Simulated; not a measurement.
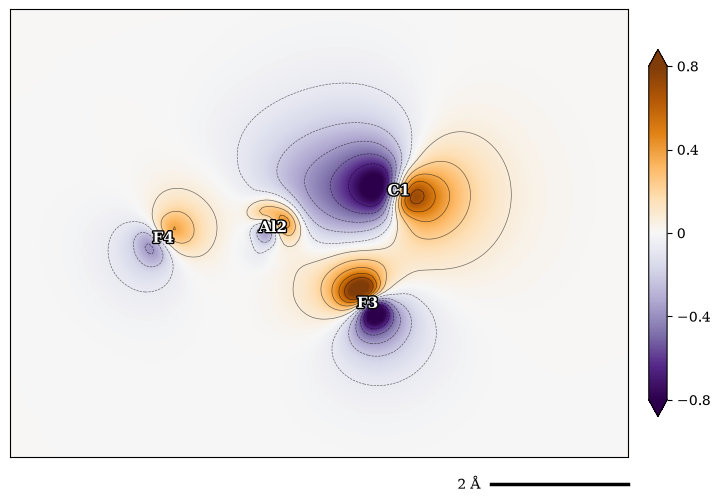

Figure 1: CH2AlF2 (SMILES [CH2+][Al]([F])[F]) (charge +1). One frontier orbital on the plane of atoms C1, Al2 and F4 (values in Å⁻³ᐟ²; the overall sign is arbitrary).

Geometry: B3LYP/6-31G*.

Computed with isolated molecule in a Gaussian basis; Kohn-Sham density functional theory, functional PBE0.

| atom | x (Å) | y (Å) | z (Å) |
| --- | --- | --- | --- |
| C | -0.2761 | 0.6011 | -0.7763 |
| Al | -0.1639 | -0.1974 | 0.9549 |
| F | -1.5928 | 0.6191 | 0.3069 |
| F | 0.2121 | -0.9409 | 2.3348 |
| H | -0.6674 | 0.0747 | -1.6471 |
| H | -0.0763 | 1.6577 | -0.9554 |

**Which orbital is it: HOMO or LUMO?**

The HOMO, at −15.94 eV. It lies mainly on C1 (about 50 %), Al2 (about 20 %) and F3 (about 15 %).

Timing: the run behind this (6 atoms in its input) took 11 s of wall time on one thread of AMD EPYC (Zen 3). The host was shared, so the time is rough. The program was a development build.
